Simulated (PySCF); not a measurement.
# Excited-state calculation, with input and output: C$_{5}$H$_{7}$NO

C$_{5}$H$_{7}$NO, SMILES CC#CCNC=O, computed with TDA mPW1PW91/pcJ-1, vertical, gas phase, core orbitals frozen in the response (PySCF 2.14.0).

The geometry comes from this level: GFN2-xTB. It belongs to a series of runs on one base structure; here: mPW1PW91/pcJ-1; 6 states, TDA.

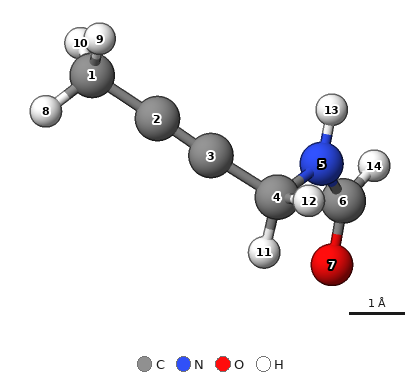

**Figure 1.** The structure (ball-and-stick view, seen at a tilt; atoms are numbered from 1 in the order of the input).

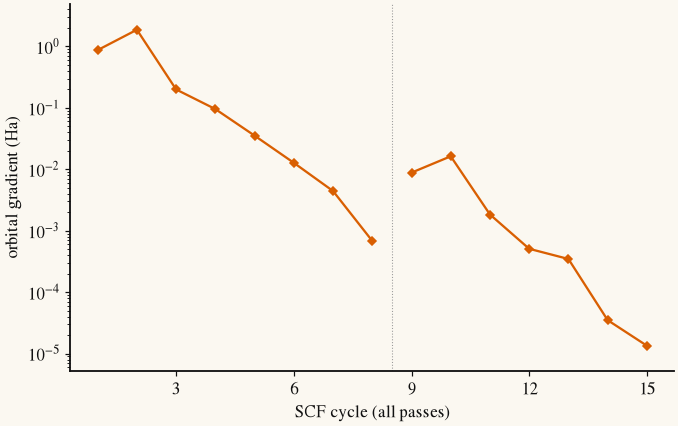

**Figure 2.** Convergence of the self-consistent field: orbital gradient against the SCF cycle. The dotted line marks the change from a coarse to the final integration grid. The first 8 cycles use a coarse grid, the final grid takes over at cycle 9, and the field converges after 15 cycles in all.

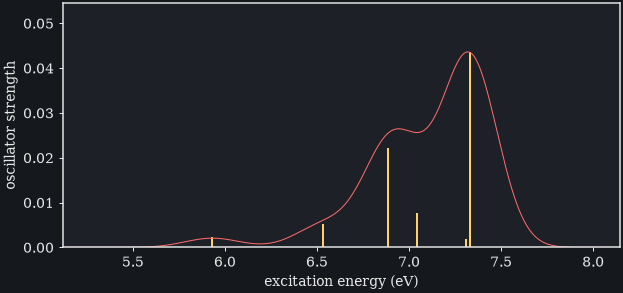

**Figure 3.** Computed excitations as sticks (degenerate states added up, dark ones marked on the axis), with a Gaussian envelope of 0.35 eV full width at half maximum, scaled to the tallest. Of the 6 states the lowest lies at 5.93 eV (f = 0.002); the strongest line is at 7.33 eV, or 169 nm (f = 0.044).

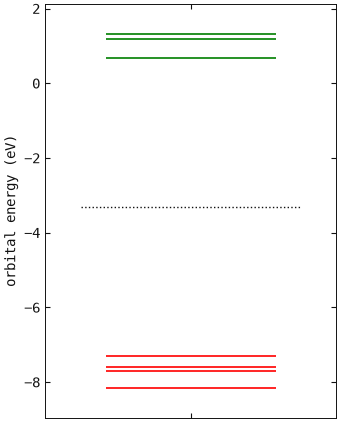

**Figure 4.** Orbital energies near the frontier; the dotted line parts filled from empty levels, and levels within 0.02 eV of each other stand side by side. Highest filled −7.31 eV, lowest empty 0.67 eV, 7.98 eV apart.

These pictures come from the run below.

### Input file
```
{"job": {"kind": "uv", "xc": "mPW1PW91", "basis": "pcJ-1", "nstates": 6, "ntriplets": 5, "tda": true}, "charge": 0, "multiplicity": 1}
C      3.037948     0.250075     0.078154
C      1.652786     0.005607    -0.255043
C      0.512775    -0.222265    -0.547507
C     -0.888343    -0.434527    -0.860585
N     -1.740632     0.411599    -0.042377
C     -2.725234    -0.090648     0.721663
O     -3.050212    -1.250143     0.769189
H      3.597156    -0.684232     0.046844
H      3.476488     0.950947    -0.631682
H      3.107859     0.669521     1.081345
H     -1.175581    -1.469014    -0.646617
H     -1.064561    -0.227439    -1.924571
H     -1.509026     1.391113     0.000248
H     -3.232103     0.698933     1.308873
```

The first line tells a small driver script what to run in PySCF; the rest is the geometry in Å.

Run as:
```bash
OMP_NUM_THREADS=1 python <driver script> task.json out
```

### Log
```
coarse grid: 11920 points
cycle   1  E = -324.3859610467  dE =  1.129e+00  |g| = 8.714e-01  |ddm| = 3.283e+00
cycle   2  E = -323.8339062829  dE =  5.521e-01  |g| = 1.870e+00  |ddm| = 2.725e+00
cycle   3  E = -324.5306396704  dE = -6.967e-01  |g| = 1.994e-01  |ddm| = 2.204e+00
cycle   4  E = -324.5378995082  dE = -7.260e-03  |g| = 9.557e-02  |ddm| = 2.335e-01
cycle   5  E = -324.5395340458  dE = -1.635e-03  |g| = 3.531e-02  |ddm| = 7.803e-02
cycle   6  E = -324.5397786317  dE = -2.446e-04  |g| = 1.275e-02  |ddm| = 2.905e-02
cycle   7  E = -324.5398138191  dE = -3.519e-05  |g| = 4.429e-03  |ddm| = 9.999e-03
cycle   8  E = -324.5398179645  dE = -4.145e-06  |g| = 6.821e-04  |ddm| = 3.321e-03
final grid: 115848 points
cycle   9  E = -324.5932878470  dE = -1.146e-04  |g| = 8.820e-03  |ddm| = 2.583e-02
cycle  10  E = -324.5932520417  dE =  3.581e-05  |g| = 1.628e-02  |ddm| = 1.700e-02
cycle  11  E = -324.5933011865  dE = -4.914e-05  |g| = 1.837e-03  |ddm| = 1.254e-02
cycle  12  E = -324.5933018383  dE = -6.519e-07  |g| = 5.080e-04  |ddm| = 1.597e-03
cycle  13  E = -324.5933018703  dE = -3.193e-08  |g| = 3.467e-04  |ddm| = 4.931e-04
cycle  14  E = -324.5933018989  dE = -2.861e-08  |g| = 3.501e-05  |ddm| = 2.412e-04
cycle  15  E = -324.5933018991  dE = -2.511e-10  |g| = 1.343e-05  |ddm| = 3.685e-05
converged SCF energy = -324.5933018991

Static polarisability (au): isotropic 62.564, principal 45.309 50.704 91.679

Singlet excitations
state   eV       nm        f      main configurations
  1   5.9313    209.0   0.00223   H->L 0.43, H-1->L 0.27, H->L+1 0.08
  2   6.5330    189.8   0.00522   H-1->L 0.23, H-2->L 0.14, H->L 0.12
  3   6.8875    180.0   0.02222   H-2->L 0.21, H->L+3 0.14, H-2->L+2 0.11
  4   7.0431    176.0   0.00772   H->L+2 0.28, H-2->L+2 0.20, H-3->L+2 0.12
  5   7.3091    169.6   0.00180   H->L+1 0.25, H->L+3 0.23, H->L+2 0.13
  6   7.3312    169.1   0.04364   H-1->L 0.30, H->L+1 0.26, H-2->L 0.12

Triplet excitations (Tamm-Dancoff, eV): 5.3235 5.4505 5.4879 5.9010 5.9747
```

### Key numbers

| quantity | value |
| --- | --- |
| outcome | converged |
| total energy | −324.593302 hartree |
| HOMO | −7.31 eV |
| LUMO | 0.67 eV |
| dipole moment | 4.26 D |
| mean polarisability | 62.56 a.u. |
| lowest singlet excitation | 5.93 eV |
| hardware | 1 CPU thread, shared host |
| wall time | 30 s |
| peak memory | 1.1 GiB |

### Remarks

Settings chosen away from the usual ones: mPW1PW91/pcJ-1; 6 states, TDA.

Hardware used: one thread of Arm Neoverse V1. The machine was shared with other jobs.
